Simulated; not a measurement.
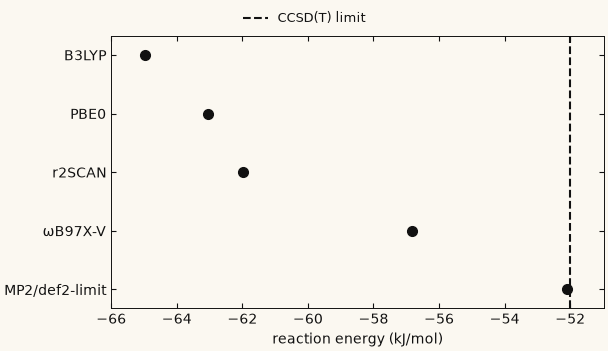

Electronic reaction energy of CH₅ClGeS (S[CH2][GeH2][Cl]) + H₂S (S) → GeH₃SCl ([SH][GeH2][Cl]) + CH₄S (CS) (SMILES in brackets) at several levels (functionals in def2-TZVPP unless a basis is named), isolated molecules at PBE0-D4 triple-zeta geometries, minima by their frequencies, no zero-point or thermal terms. The line is frozen-core CCSD(T) at the basis limit (MP2 extrapolated from triple and quadruple zeta, plus CCSD(T) less MP2 in a smaller set). No dispersion term is added to B3LYP, PBE0 and r2SCAN.

What range do the values span, the line included?

Answer. From −65.0 kJ/mol (B3LYP) to −52.0 kJ/mol (CCSD(T) limit).

What do zero-point energy and temperature add?

Answer. Zero-point change 9.3 kJ/mol; at 298.15 K and 1 bar the CCSD(T) limit plus thermal terms gives an enthalpy of reaction of −44.3 and a free energy of −49.3 kJ/mol (harmonic PBE0-D4 modes, ideal gas).

Caveats: no scalar relativity up to krypton; outer-core shells are correlated without core-valence functions, which makes the correlated values less sure; one conformer of each flexible molecule.
